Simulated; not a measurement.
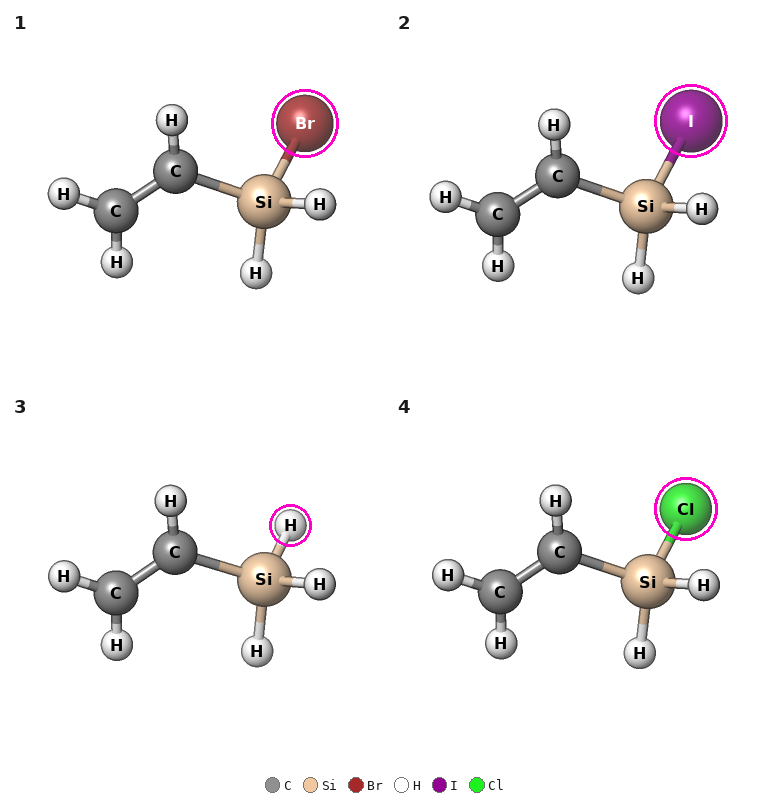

4 molecules with one skeleton, seen from the same side and at one scale; the atom that differs is circled. Each species is neutral and a spin singlet. Computed geometries: PBE0-D4/def2-TZVP optimisations, one conformation each. Properties computed with an electronic-structure code. Elements past Kr carry core potentials.

One atom differs, called X below: Br in panel 1, I in panel 2, H in panel 3, Cl in panel 4. Their formulas are C2H5BrSi (`C=C[SiH2]Br`), C2H5ISi (`C=C[SiH2]I`), C2H6Si (`C=C[SiH3]`), C2H5ClSi (`C=C[SiH2]Cl`).

Rank them by the length of X–Si, lowest first (PBE0-D4/def2-TZVP).

Answer. 3 (H), 4 (Cl), 1 (Br), 2 (I).

Rank them by the HOMO energy (Kohn–Sham orbital), lowest first (PBE0-D4/def2-TZVPP).

Answer. 4 (Cl), 1 (Br), 3 (H), 2 (I).

Give the values. With PBE0-D4/def2-TZVP: length of X–Si (Å), mean angle X–Si–H (°). With PBE0-D4/def2-TZVPP: HOMO energy (Kohn–Sham orbital) (eV), HOMO–LUMO gap (eV). With ωB97M-V/def2-TZVPP: dipole moment (D).

```csv
quantity,1 (Br),2 (I),3 (H),4 (Cl)
length of X–Si (Å),2.229,2.450,1.488,2.061
mean angle X–Si–H (°),107.1,107.1,108.4,107.3
HOMO energy (Kohn–Sham orbital) (eV),−8.19,−7.52,−8.01,−8.38
HOMO–LUMO gap (eV),7.17,6.38,7.53,7.45
dipole moment (D),2.08,2.04,0.76,1.94
```

Time and hardware: 12 timed runs behind this (inputs of 9 atoms) took 1.9 to 43 s of wall time each (median 8.8 s), on 2 to 4 threads of Arm Neoverse V1 or Intel Xeon at 2.6 GHz (where recorded). Some hosts were shared, so the times are rough. The program was a development build.
